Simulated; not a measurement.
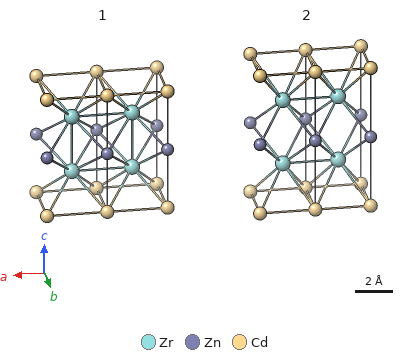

Two geometries of a crystal of Zr2ZnCd (a generated structure, set up in P4/mmm), drawn at one scale. One is the start of a relaxation, the other its converged end. The picture is a ball-and-stick view of the cell of the calculation, repeated 2 × 1 × 1 with one cell outlined, seen from a free direction.

Theory: DFT PBE, scalar-relativistic, plane waves, PAW. (plane-wave cutoff 420 eV; k-point mesh 12 × 12 × 6; occupations fermi dirac; smearing width 0.15 eV; no spin polarisation; cell and atoms relaxed; force threshold 0.001 eV/Å; at most 60 steps)

> Which of the two is the end point?

Structure 2 is the relaxed one. Case: cell and atoms relaxed tightly for response. Over 11 accepted moves (13 points after the start) the energy falls by 0.126 eV per cell of the calculation. The largest force component goes from 0.072 to under 0.0001 eV/Å. Pressure: 0.22 GPa at the start and 0.00 GPa at the end. At 2 points the geometry stayed and the basis and grid were re-selected for the new cell (energy shift of 10.7 meV per cell of the calculation at most each time). The largest moves relative to the cell, 0.034 Å, are those of Zr atoms. Zn and Cd stay in place. The volume changes by −0.3 %, with a = b 3.394 → 3.115 Å (−8.2 %), c 7.020 → 8.309 Å (+18.4 %). Among the contacts that change: Zr–Zr 3.282 → 3.817 Å, Zr–Zr 3.394 → 3.115 Å, Cd–Cd 3.394 → 3.115 Å, Cd–Zr 3.042 → 3.146 Å. The space group stays P4/mmm (No. 123). The run took roughly 3 core-minutes on a shared host.
